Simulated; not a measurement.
# C₄H₈O₂+ (doublet): geometry and frequencies at several levels

Wanted for C₄H₈O₂+ (doublet): geometry and frequencies at several levels. Charge +1. Spin multiplicity 2.

Method: the levels named in each step.

## (1) The structure to begin with

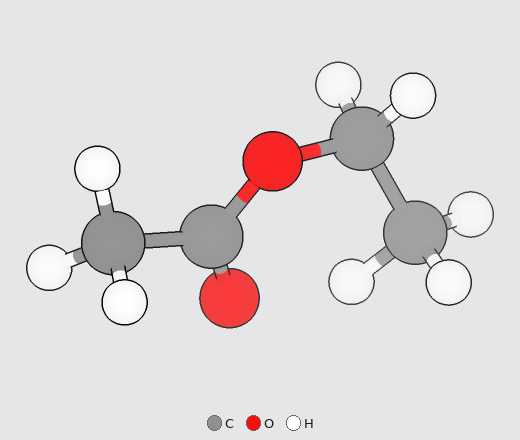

The starting structure, seen from a chosen angle (carbon grey, oxygen red, hydrogen white).

Coordinates:

```xyz
14

C    -2.0396    0.2954    0.1366
C    -1.2910   -0.8269   -0.5092
O     0.0782   -0.9245   -0.0977
C     0.7618    0.1747    0.0761
C     2.2249   -0.0583    0.3150
O     0.2955    1.2977    0.0692
H    -2.9891    0.5048   -0.3515
H    -2.1484    0.1906    1.2173
H    -1.3789    1.2127    0.0108
H    -1.7183   -1.8022   -0.2242
H    -1.3145   -0.7668   -1.6058
H     2.5119   -1.0348   -0.0680
H     2.3913   -0.0198    1.3944
H     2.8109    0.7387   -0.1400
```

## (2) A rough first relaxation, PBE-D4/def2-SVP

This run stands in another session on the same molecule. It ended at:

```xyz
14

C    -2.0479    0.3203    0.1205
C    -1.3373   -0.8735   -0.4365
O     0.0569   -0.9524   -0.0002
C     0.7865    0.1347    0.0389
C     2.2461   -0.0322    0.3272
O     0.3327    1.2909   -0.1443
H    -3.0158    0.5307   -0.3779
H    -2.1266    0.3509    1.2260
H    -1.3679    1.2321   -0.1389
H    -1.7783   -1.8294   -0.0714
H    -1.3273   -0.9046   -1.5458
H     2.6672   -0.7428   -0.4145
H     2.3276   -0.4787    1.3435
H     2.7787    0.9353    0.2961
```

## (3) Relaxation, HF/STO-3G

File input.yaml:

```yaml
crystal:
  periodic: [false, false, false]
  atoms:
    - { symbol: C, position_ang: [-2.04791377, 0.32028654, 0.12048877] }
    - { symbol: C, position_ang: [-1.33727571, -0.87347853, -0.43648961] }
    - { symbol: O, position_ang: [0.05694498, -0.95237099, -0.00015357] }
    - { symbol: C, position_ang: [0.78648462, 0.13465795, 0.03890828] }
    - { symbol: C, position_ang: [2.24614437, -0.03221606, 0.32724828] }
    - { symbol: O, position_ang: [0.33272119, 1.29088967, -0.14434643] }
    - { symbol: H, position_ang: [-3.01576862, 0.53066947, -0.37789649] }
    - { symbol: H, position_ang: [-2.12664419, 0.35089097, 1.22603177] }
    - { symbol: H, position_ang: [-1.36787098, 1.23211154, -0.13885207] }
    - { symbol: H, position_ang: [-1.77828841, -1.82938452, -0.07137229] }
    - { symbol: H, position_ang: [-1.32725607, -0.90462695, -1.54583633] }
    - { symbol: H, position_ang: [2.66719918, -0.74281578, -0.41449345] }
    - { symbol: H, position_ang: [2.32757378, -0.47867892, 1.34354448] }
    - { symbol: H, position_ang: [2.77874964, 0.93527562, 0.29613865] }
magnetization:
  spin_polarized: true
  initial_magnetization: 1
total_charge: 1
basis:
  gaussian: { orbitals: STO-3G }
hamiltonian:
  xc: hf
relax:
  f_tol: 0.004
  max_steps: 150
```

Started as:

```sh
dft run input.yaml --threads 4 --pin off --max-ram 10240MiB --backend cpu --events-out ev --progress --plain --runs-dir out
```

What it wrote:

```text
Warning: RAYON_NUM_THREADS=4 ignored (pool sized by the plan → 4); use --threads N
The last accepted step is kept in <dir> (removed where the run ends without a failure and the disk answers)
Engine: dft, x86_64-unknown-linux-gnu
Functional definition: HF
  exchange = exact_x
  correlation = 0
591 factors; integrals over basis functions are off by at most 1.3e-5 eV
mean field evaluation 1: about -8204.7127 eV, gradient 2.5e1 eV
mean field evaluation 2: about -8204.9714 eV, gradient 2.5e1 eV
mean field evaluation 4: about -8210.2370 eV, gradient 4.3e0 eV
mean field evaluation 8: about -8210.7747 eV, gradient 2.9e-1 eV
mean field evaluation 16: about -8205.0482 eV, gradient 2.6e1 eV
mean field -8210.77256021 eV, -301.7403261263 hartree, gradient 1.1e-5 eV, S^2 0.766403; 1 other end points of the search recorded, 0 dependent functions left out
[... from here on, the SCF cycles and remarks between the steps are left out, and one step in 2 is shown ...]
relax step   1: F+E_penalty+E_count = -8210.77256021 eV  Δ(F+E_penalty+E_count) = +0.000e0 eV  max|allowed force component| = 5.759e0 eV/Å  Δτ_max = 0.0000 Å  (66 SCF iters, accepted)
relax step   2: F+E_penalty+E_count = -8211.49927538 eV  Δ(F+E_penalty+E_count) = -7.267e-1 eV  max|allowed force component| = 2.360e0 eV/Å  Δτ_max = 0.1600 Å  (52 SCF iters, accepted)
relax step   4: F+E_penalty+E_count = -8211.68365290 eV  Δ(F+E_penalty+E_count) = -2.788e-2 eV  max|allowed force component| = 4.376e-1 eV/Å  Δτ_max = 0.1055 Å  (52 SCF iters, accepted)
relax step   6: F+E_penalty+E_count = -8211.72651497 eV  Δ(F+E_penalty+E_count) = -1.818e-2 eV  max|allowed force component| = 4.491e-1 eV/Å  Δτ_max = 0.2000 Å  (53 SCF iters, accepted)
relax step   8: F+E_penalty+E_count = -8211.75641551 eV  Δ(F+E_penalty+E_count) = -9.279e-3 eV  max|allowed force component| = 2.247e-1 eV/Å  Δτ_max = 0.0870 Å  (51 SCF iters, accepted)
relax step  10: F+E_penalty+E_count = -8211.76245912 eV  Δ(F+E_penalty+E_count) = +4.121e-4 eV  max|allowed force component| = 3.396e-1 eV/Å  Δτ_max = 0.0669 Å  (50 SCF iters, rejected (line search))
relax step  12: F+E_penalty+E_count = -8211.76619500 eV  Δ(F+E_penalty+E_count) = -1.313e-3 eV  max|allowed force component| = 3.887e-2 eV/Å  Δτ_max = 0.1000 Å  (51 SCF iters, accepted)
relax step  14: F+E_penalty+E_count = -8211.76675506 eV  Δ(F+E_penalty+E_count) = -5.601e-4 eV  max|allowed force component| = 1.292e-2 eV/Å  Δτ_max = 0.0208 Å  (48 SCF iters, accepted)
relax step  16: F+E_penalty+E_count = -8211.76691419 eV  Δ(F+E_penalty+E_count) = -3.819e-5 eV  max|allowed force component| = 2.331e-2 eV/Å  Δτ_max = 0.0171 Å  (47 SCF iters, accepted)
relax step  18: F+E_penalty+E_count = -8211.76716464 eV  Δ(F+E_penalty+E_count) = -1.286e-4 eV  max|allowed force component| = 4.830e-2 eV/Å  Δτ_max = 0.0168 Å  (43 SCF iters, accepted)
relax step  20: F+E_penalty+E_count = -8211.76752488 eV  Δ(F+E_penalty+E_count) = -1.824e-4 eV  max|allowed force component| = 6.974e-2 eV/Å  Δτ_max = 0.0121 Å  (45 SCF iters, accepted)
relax step  22: F+E_penalty+E_count = -8211.76367043 eV  Δ(F+E_penalty+E_count) = +4.290e-3 eV  max|allowed force component| = 3.332e-1 eV/Å  Δτ_max = 0.1098 Å  (55 SCF iters, rejected (line search))
relax step  24: F+E_penalty+E_count = -8211.76849717 eV  Δ(F+E_penalty+E_count) = -5.364e-4 eV  max|allowed force component| = 5.589e-3 eV/Å  Δτ_max = 0.0275 Å  (45 SCF iters, accepted)
relax step  26: F+E_penalty+E_count = -8211.76661886 eV  Δ(F+E_penalty+E_count) = +2.275e-3 eV  max|allowed force component| = 2.718e-1 eV/Å  Δτ_max = 0.1025 Å  (53 SCF iters, rejected (line search))
relax step  28: F+E_penalty+E_count = -8211.76918004 eV  Δ(F+E_penalty+E_count) = -2.857e-4 eV  max|allowed force component| = 1.345e-2 eV/Å  Δτ_max = 0.0250 Å  (47 SCF iters, accepted)
relax step  30: F+E_penalty+E_count = -8211.76969045 eV  Δ(F+E_penalty+E_count) = -3.229e-4 eV  max|allowed force component| = 4.098e-2 eV/Å  Δτ_max = 0.0102 Å  (45 SCF iters, accepted)
relax step  32: F+E_penalty+E_count = -8211.77026927 eV  Δ(F+E_penalty+E_count) = -4.420e-4 eV  max|allowed force component| = 1.741e-2 eV/Å  Δτ_max = 0.0399 Å  (44 SCF iters, accepted)
relax step  34: F+E_penalty+E_count = -8211.76614426 eV  Δ(F+E_penalty+E_count) = +4.125e-3 eV  max|allowed force component| = 2.055e-1 eV/Å  Δτ_max = 0.0396 Å  (46 SCF iters, rejected (line search))
relax step  36: F+E_penalty+E_count = -8211.76996939 eV  Δ(F+E_penalty+E_count) = +5.019e-4 eV  max|allowed force component| = 1.757e-1 eV/Å  Δτ_max = 0.0977 Å  (52 SCF iters, rejected (line search))
relax step  38: F+E_penalty+E_count = -8211.77051735 eV  Δ(F+E_penalty+E_count) = -4.608e-5 eV  max|allowed force component| = 4.402e-3 eV/Å  Δτ_max = 0.0052 Å  (49 SCF iters, accepted)
relax step  40: F+E_penalty+E_count = -8211.77005975 eV  Δ(F+E_penalty+E_count) = +7.682e-4 eV  max|allowed force component| = 1.822e-1 eV/Å  Δτ_max = 0.0727 Å  (44 SCF iters, rejected (line search))
relax step  42: F+E_penalty+E_count = -8211.77102638 eV  Δ(F+E_penalty+E_count) = -1.984e-4 eV  max|allowed force component| = 4.778e-3 eV/Å  Δτ_max = 0.0182 Å  (46 SCF iters, accepted)
relax step  44: F+E_penalty+E_count = -8211.77128489 eV  Δ(F+E_penalty+E_count) = -5.394e-5 eV  max|allowed force component| = 6.178e-2 eV/Å  Δτ_max = 0.0327 Å  (46 SCF iters, accepted)
relax step  46: F+E_penalty+E_count = -8211.77154369 eV  Δ(F+E_penalty+E_count) = -1.546e-4 eV  max|allowed force component| = 4.803e-3 eV/Å  Δτ_max = 0.0155 Å  (47 SCF iters, accepted)
relax step  48: F+E_penalty+E_count = -8211.74954016 eV  Δ(F+E_penalty+E_count) = +2.213e-2 eV  max|allowed force component| = 7.508e-1 eV/Å  Δτ_max = 0.1993 Å  (52 SCF iters, rejected (line search))
relax step  50: F+E_penalty+E_count = -8211.77171748 eV  Δ(F+E_penalty+E_count) = -4.283e-5 eV  max|allowed force component| = 3.948e-3 eV/Å  Δτ_max = 0.0051 Å  (45 SCF iters, accepted)
relax step  52: F+E_penalty+E_count = -8211.76868671 eV  Δ(F+E_penalty+E_count) = +3.068e-3 eV  max|allowed force component| = 2.918e-1 eV/Å  Δτ_max = 0.1277 Å  (51 SCF iters, rejected (line search))
relax step  54: F+E_penalty+E_count = -8211.77177868 eV  Δ(F+E_penalty+E_count) = -2.402e-5 eV  max|allowed force component| = 4.477e-3 eV/Å  Δτ_max = 0.0050 Å  (45 SCF iters, accepted)
relax step  56: F+E_penalty+E_count = -8211.77191873 eV  Δ(F+E_penalty+E_count) = -8.304e-5 eV  max|allowed force component| = 1.593e-2 eV/Å  Δτ_max = 0.0100 Å  (43 SCF iters, accepted)
relax step  58: F+E_penalty+E_count = -8211.77201275 eV  Δ(F+E_penalty+E_count) = -5.611e-5 eV  max|allowed force component| = 2.800e-2 eV/Å  Δτ_max = 0.0335 Å  (46 SCF iters, accepted)
relax step  60: F+E_penalty+E_count = -8211.77206682 eV  Δ(F+E_penalty+E_count) = -4.601e-5 eV  max|allowed force component| = 1.444e-2 eV/Å  Δτ_max = 0.0049 Å  (48 SCF iters, accepted)
relax step  62: F+E_penalty+E_count = -8211.77211859 eV  Δ(F+E_penalty+E_count) = -2.276e-5 eV  max|allowed force component| = 9.498e-3 eV/Å  Δτ_max = 0.0182 Å  (46 SCF iters, accepted)
relax step  64: F+E_penalty+E_count = -8211.77214249 eV  Δ(F+E_penalty+E_count) = -9.992e-6 eV  max|allowed force component| = 9.360e-3 eV/Å  Δτ_max = 0.0060 Å  (48 SCF iters, accepted)
relax step  66: F+E_penalty+E_count = -8211.77215665 eV  Δ(F+E_penalty+E_count) = -2.932e-6 eV  max|allowed force component| = 6.684e-3 eV/Å  Δτ_max = 0.0123 Å  (46 SCF iters, accepted)
relax step  68: F+E_penalty+E_count = -8211.77215944 eV  Δ(F+E_penalty+E_count) = -2.792e-6 eV  max|allowed force component| = 3.239e-3 eV/Å  Δτ_max = 0.0027 Å  (48 SCF iters, accepted)
[... 4 lines left out ...]
mean field -8211.77215944 eV, -301.7770607205 hartree, gradient 2.6e-5 eV, S^2 0.761427; 3 other end points of the search recorded, 0 dependent functions left out
[... 2 lines left out ...]
Total energy: -8211.77215944 eV, -301.7770607205 hartree
Atom 0 at    -2.179304     0.406287     0.232162 Å, force     0.000563    -0.000754    -0.000181 eV/Å
Atom 1 at    -1.361583    -0.743616    -0.386178 Å, force    -0.001190     0.000328    -0.000401 eV/Å
Atom 2 at    -0.004909    -0.804572     0.223130 Å, force     0.001126     0.000253     0.001426 eV/Å
Atom 3 at     0.933808    -0.032012    -0.204444 Å, force    -0.000538     0.001057    -0.002592 eV/Å
Atom 4 at     2.334456    -0.078728     0.417752 Å, force     0.003239    -0.000639     0.000644 eV/Å
Atom 5 at     0.708215     0.835675    -1.223408 Å, force    -0.000397    -0.000954     0.001120 eV/Å
Atom 6 at    -3.181688     0.359221    -0.185364 Å, force    -0.000669     0.000033    -0.000116 eV/Å
Atom 7 at    -2.241232     0.289202     1.310415 Å, force    -0.000177    -0.000040     0.000772 eV/Å
Atom 8 at    -1.747229     1.373868    -0.007708 Å, force     0.000405     0.000485    -0.000176 eV/Å
Atom 9 at    -1.788012    -1.723847    -0.147636 Å, force    -0.000091     0.000104    -0.000585 eV/Å
Atom 10 at    -1.239211    -0.647862    -1.471685 Å, force     0.000117    -0.000178     0.000099 eV/Å
Atom 11 at     3.057094    -0.312388    -0.366133 Å, force    -0.000986     0.000272     0.001413 eV/Å
Atom 12 at     2.344055    -0.842632     1.192781 Å, force    -0.000457     0.001253    -0.001037 eV/Å
Atom 13 at     2.560341     0.902613     0.839234 Å, force    -0.000945    -0.001221    -0.000386 eV/Å
Dipole moment:     0.353169    -0.047736    -0.054138 e Å
```

Run time: 87 s. Hardware: 4 threads of Intel Xeon at 2.50GHz (Skylake/Cascade Lake), shared host; peak memory 0.12 GiB.

Relaxation path:

```
step  energy from step 1 (eV)  largest force component (eV/Å)
   1                   0.0000                          5.7590
   2                  -0.7267                          2.3601
   3                  -0.8832                          0.6422
   4                  -0.9111                          0.4376
   5                  -0.9358                          0.4919
   6                  -0.9540                          0.4491
   7                  -0.9746                          0.3824
   8                  -0.9839                          0.2247
   9                  -0.9903                          0.1586
  10                  -0.9899                          0.3397
  11                  -0.9923                          0.0801
  12                  -0.9936                          0.0389
  13                  -0.8800                          1.3182
  14                  -0.9942                          0.0129
  15                  -0.9943                          0.0184
  16                  -0.9944                          0.0233
  17                  -0.9945                          0.0338
  18                  -0.9946                          0.0483
  19                  -0.9948                          0.0808
  20                  -0.9950                          0.0697
  21                  -0.9954                          0.0654
  22                  -0.9911                          0.3332
  23                  -0.9781                          0.6932
  24                  -0.9959                          0.0056
  25                  -0.9963                          0.0272
  26                  -0.9941                          0.2718
  27                  -0.9957                          0.1436
  28                  -0.9966                          0.0135
  29                  -0.9968                          0.0905
  30                  -0.9971                          0.0410
  31                  -0.9973                          0.0529
  32                  -0.9977                          0.0174
  33                  -0.9971                          0.1639
  34                  -0.9936                          0.2055
  35                  -0.9979                          0.0068
  36                  -0.9974                          0.1757
  37                  -0.9976                          0.0731
  38                  -0.9980                          0.0044
  39                  -0.9983                          0.0321
  40                  -0.9975                          0.1822
  41                  -0.9905                          0.4014
  42                  -0.9985                          0.0048
  43                  -0.9987                          0.0255
  44                  -0.9987                          0.0618
  45                  -0.9988                          0.0393
  46                  -0.9990                          0.0048
  47                  -0.9991                          0.0177
  48                  -0.9770                          0.7508
  49                  -0.9989                          0.0606
  50                  -0.9992                          0.0039
  51                  -0.9992                          0.0082
  52                  -0.9961                          0.2918
  53                  -0.9987                          0.1000
  54                  -0.9992                          0.0045
  55                  -0.9993                          0.0508
  56                  -0.9994                          0.0159
  57                  -0.9994                          0.0132
  58                  -0.9995                          0.0280
  59                  -0.9995                          0.0210
  60                  -0.9995                          0.0144
  61                  -0.9995                          0.0092
  62                  -0.9996                          0.0095
  63                  -0.9996                          0.0133
  64                  -0.9996                          0.0094
  65                  -0.9996                          0.0030
  66                  -0.9996                          0.0067
  67                  -0.9996                          0.0119
  68                  -0.9996                          0.0032
```

Step 1 is the start. Steps 10, 13, 22, 23, 26, 27, 33, 34 and more were tried and not accepted.

Before: Bond lengths: C1–C2 1.497 Å, C2–O3 1.463 Å, O3–C4 1.310 Å, C4–C5 1.497 Å, C4–O6 1.256 Å, C1–H7 1.109 Å, C1–H8 1.109 Å, C1–H9 1.167 Å, C2–H10 1.114 Å, C2–H11 1.110 Å, C5–H12 1.110 Å, C5–H13 1.113 Å, C5–H14 1.105 Å. Angles (14 of 22 angles, heavy atoms first): C1–C2–O3 112.6°, C2–O3–C4 119.7°, O3–C4–C5 117.1°, O3–C4–O6 124.0°, C5–C4–O6 118.9°, C1–C2–H10 112.0°, C1–C2–H11 113.5°, O3–C2–H10 103.5°, O3–C2–H11 106.7°, C2–C1–H7 113.5°, C2–C1–H8 115.3°, C2–C1–H9 105.3°, C4–C5–H12 108.2°, C4–C5–H13 107.0°.

After: Bond lengths: C1–C2 1.541 Å, C2–O3 1.488 Å, O3–C4 1.289 Å, C4–C5 1.533 Å, C4–O6 1.357 Å, C1–H7 1.087 Å, C1–H8 1.086 Å, C1–H9 1.086 Å, C2–H10 1.095 Å, C2–H11 1.097 Å, C5–H12 1.091 Å, C5–H13 1.088 Å, C5–H14 1.092 Å. Angles (14 of 22 angles, heavy atoms first): C1–C2–O3 110.5°, C2–O3–C4 120.2°, O3–C4–C5 120.8°, O3–C4–O6 120.7°, C5–C4–O6 118.4°, C1–C2–H10 112.0°, C1–C2–H11 113.0°, O3–C2–H10 103.2°, O3–C2–H11 107.9°, C2–C1–H7 107.6°, C2–C1–H8 110.4°, C2–C1–H9 111.4°, C4–C5–H12 108.7°, C4–C5–H13 108.6°.

## (4) Frequencies, HF/STO-3G

File input.yaml:

```yaml
crystal:
  periodic: [false, false, false]
  atoms:
    - { symbol: C, position_ang: [-2.17930412, 0.40628656, 0.23216174] }
    - { symbol: C, position_ang: [-1.36158261, -0.74361647, -0.38617817] }
    - { symbol: O, position_ang: [-0.00490905, -0.80457173, 0.22313023] }
    - { symbol: C, position_ang: [0.93380783, -0.03201178, -0.20444379] }
    - { symbol: C, position_ang: [2.33445568, -0.07872798, 0.41775249] }
    - { symbol: O, position_ang: [0.70821543, 0.83567492, -1.22340756] }
    - { symbol: H, position_ang: [-3.18168833, 0.35922148, -0.18536374] }
    - { symbol: H, position_ang: [-2.24123155, 0.28920237, 1.31041497] }
    - { symbol: H, position_ang: [-1.74722932, 1.37386771, -0.00770765] }
    - { symbol: H, position_ang: [-1.78801244, -1.72384708, -0.1476356] }
    - { symbol: H, position_ang: [-1.23921118, -0.64786221, -1.47168455] }
    - { symbol: H, position_ang: [3.05709351, -0.3123877, -0.36613251] }
    - { symbol: H, position_ang: [2.34405512, -0.84263153, 1.1927805] }
    - { symbol: H, position_ang: [2.56034103, 0.90261342, 0.83923361] }
magnetization:
  spin_polarized: true
  initial_magnetization: 1
total_charge: 1
basis:
  gaussian: { orbitals: STO-3G }
hamiltonian:
  xc: hf
phonons: {}
```

Started as:

```sh
dft run input.yaml --threads 4 --pin off --max-ram 10240MiB --backend cpu --events-out ev --progress --plain --runs-dir out
```

What it wrote, shortened:

```text
Warning: RAYON_NUM_THREADS=4 ignored (pool sized by the plan → 4); use --threads N
[...]
[... 1 set-up line as earlier in the session ...]
[...]
589 factors; integrals over basis functions are off by at most 1.2e-5 eV
[...]
mean field -8211.77219692 eV, -301.7770620976 hartree, gradient 1.6e-5 eV, S^2 0.761428; 2 other end points of the search recorded, 0 dependent functions left out
[...]
reference -8211.77219692 eV, -301.7770620976 hartree; 24, 23 occupied and 14, 15 virtual orbitals, 589 factors
[...]
Atom 12 at     2.344055    -0.842632     1.192781 Å, force    -0.000478     0.001255    -0.001039 eV/Å
Atom 13 at     2.560341     0.902613     0.839234 Å, force    -0.000946    -0.001223    -0.000379 eV/Å
Dipole moment:     0.353170    -0.047736    -0.054138 e Å
Vibrations: 43.85 67.60 143.34 202.88 286.24 365.25 444.14 589.50 613.12 889.36 954.16 1036.72 1147.97 1227.34 1231.92 1293.34 1365.67 1474.30 1535.04 1586.61 1643.60 1692.70 1706.93 1721.39 1736.04 1779.75 1787.97 1797.75 3559.71 3583.25 3596.37 3720.10 3720.22 3757.03 3759.53 3767.51 [...]
```

Run time: 80 s. Hardware: 4 threads of Intel Xeon at 2.50GHz (Skylake/Cascade Lake), shared host; peak memory 0.11 GiB.

Harmonic frequencies (cm⁻¹; negative: imaginary): 44, 68, 143, 203, 286, 365, 444, 589, 613, 889, 954, 1037, 1148, 1227, 1232, 1293, 1366, 1474, 1535, 1587, 1644, 1693, 1707, 1721, 1736, 1780, 1788, 1798, 3560, 3583, 3596, 3720, 3720, 3757, 3760, 3768.

(Continued in part 2 of 3.)
